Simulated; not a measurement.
**C$_{3}$H$_{3}$GaLi (charge −1): density, localisation and related maps**

Input file:

```
crystal:
  periodic: [false, false, false]
  atoms:
    - {symbol: C, position_ang: [-0.671045, 0.856694, 0.575060]}
    - {symbol: C, position_ang: [-0.265648, -0.334563, 0.767137]}
    - {symbol: C, position_ang: [-0.043331, -1.688029, 0.446684]}
    - {symbol: Ga, position_ang: [-1.096086, -0.472683, -1.193669]}
    - {symbol: Li, position_ang: [-1.145446, 2.834664, 0.702652]}
    - {symbol: H, position_ang: [0.984968, -2.007881, 0.240471]}
    - {symbol: H, position_ang: [-0.644886, -2.446395, 0.961700]}
    - {symbol: H, position_ang: [-1.530288, 4.496706, 0.840026]}
basis:
  gaussian:
    orbitals: def2-TZVPD
output: {forces: true, orbitals: {seedname: orbitals}}
total_charge: -1
hamiltonian:
  xc: {name: PBE0}
```

Command:

```sh
dft run input.yaml --threads 2 --pin off --max-ram 4350MiB --events-out events.jsonl --progress --plain --runs-dir runs
```

Geometry: PBE0-D3(BJ)/def2-SVPD.

All numbers below come from isolated molecule in a Gaussian basis; Kohn-Sham density functional theory, functional PBE0.

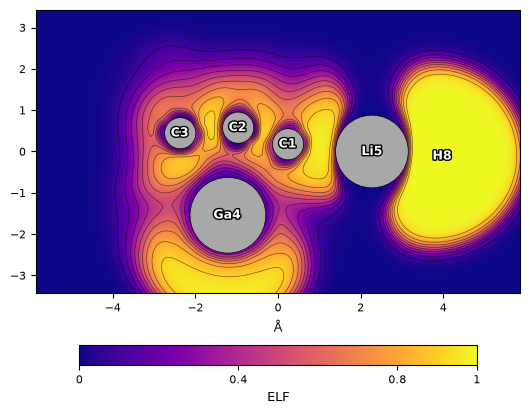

Figure 1. ELF on the plane of atoms C1, Ga4 and C3. Grey discs cover the atomic cores.

Read the bonding off the picture.

The plane passes through C, Ga, Li and H nuclei.
C–C (1.27 Å): the ELF peaks at about 0.90 between the atoms: a short, multiple covalent bond.
C–Li (2.04 Å): the ELF peaks at about 1 in the valence shell of C, 0.8 Å from its nucleus, and is about 0.90 at the midpoint.
C–Ga (2.13 Å): the ELF peaks at about 0.60 in the valence shell of C, 0.7 Å from its nucleus, and is about 0.20 at the midpoint.
C–C (1.41 Å): the ELF peaks at about 0.95 between the atoms: a covalent bond.
C–Ga (2.25 Å): the ELF peaks at about 0.70 in the valence shell of C, 0.7 Å from its nucleus, and is about 0.40 at the midpoint.

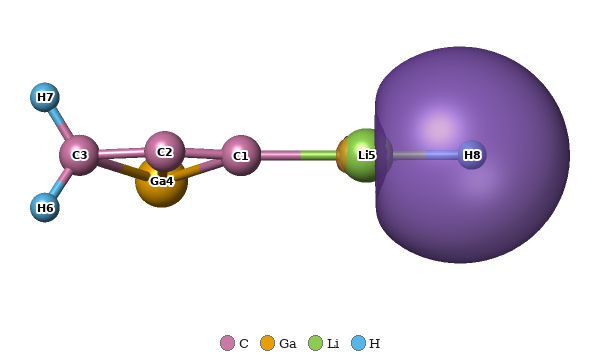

Figure 2. The HOMO at ±0.08 Å⁻³ᐟ² (orange and purple are the two phases), seen from one side.

What is the character of this orbital?

It lies mainly on H8 (about 70 %) and Li5 (about 25 %). Its energy is −1.37 eV.

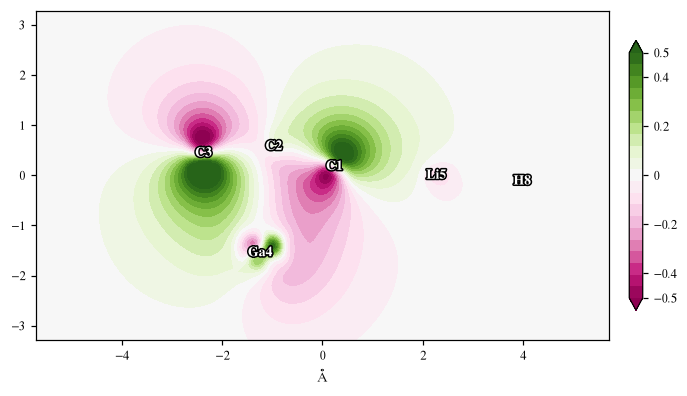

Figure 3. The HOMO−1 on the plane of atoms C1, Ga4 and C3 (values in Å⁻³ᐟ²; the overall sign is arbitrary).

Where does this orbital lie, and at what energy?

By Hirshfeld shares it lies mainly on C3 (about 35 %), C1 (about 25 %), Ga4 (about 20 %) and C2 (about 10 %). Its energy is −2.14 eV.

Time and hardware: the run behind this (8 atoms in its input) took 8.1 s (wall time) on 2 threads of Arm Neoverse V1. The host was shared, so the time is rough. The program was a development build.
